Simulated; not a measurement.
# Atoms in TiTe₂

TiTe₂ (space group Fm3̄m, No. 225), with a = 6.780 Å. Cell and atoms were relaxed with PBEsol.

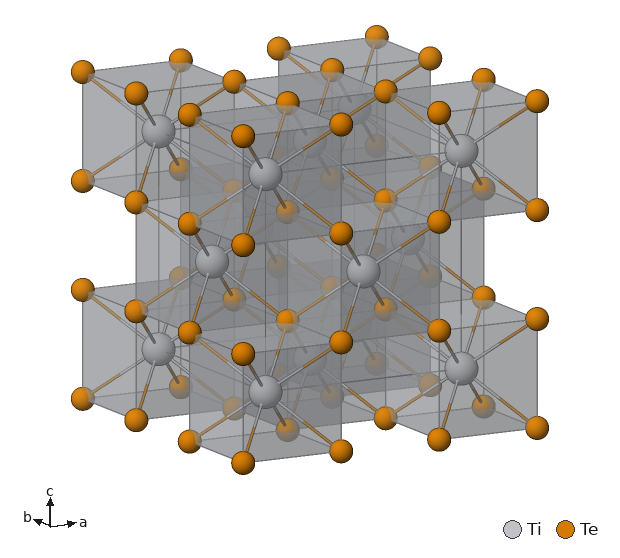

The Ti atoms sit inside the shaded polyhedra. Thin lines mark the conventional cell. Atoms beyond the cell are drawn where they complete the neighbours of those inside.

Each Ti has eight Te neighbours, 2.94 Å away, at the corners of a regular cube. The TiTe₈ cubes share edges with one another. Each Te is bound to four Ti. Taken together, the bonds run through the whole crystal in three dimensions.

With 4 formula units in a cell of 311.7 Å³ the density is 6.46 g/cm³. This arrangement was built for the calculation; it isn't taken from a measured crystal.

Cost of the run (cell relaxation, PBEsol, TiTe2, 3 atoms, k-mesh 12×12×12, cutoff 420 eV): 20 s of wall time on 2 threads of Arm Neoverse V1, shared host.
